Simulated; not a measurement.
# BP: electron bands

A single layer of BP with a hexagonal cell, flat, a = 3.206 Å in the plane. The plot shows bands computed with PBE (a plane-wave cutoff of 420 eV and 9 × 9 × 1 k-points). Dots are the computed points. Zero is the top of the valence band.

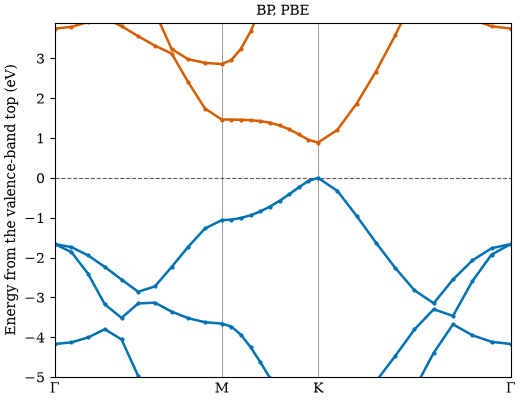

Both band edges lie at K on this path. The smallest gap on the path, 0.89 eV, is a vertical one to within 0.01 eV. Gaps from PBE tend to fall short of measured ones, often by a third or more.

| point | highest filled (eV) | lowest empty (eV) | difference (eV) |
| --- | --- | --- | --- |
| Γ | −1.66 | 3.75 | 5.41 |
| M | −1.06 | 1.46 | 2.53 |
| K | 0.00 | 0.89 | 0.89 |

The run (SCF and bands, PBE, BP, 2 atoms, k-mesh 9×9×1, cutoff 420 eV) took 2.1 s on 4 threads of Intel Xeon Platinum 8259CL at 2.50GHz (Skylake/Cascade Lake), shared host.
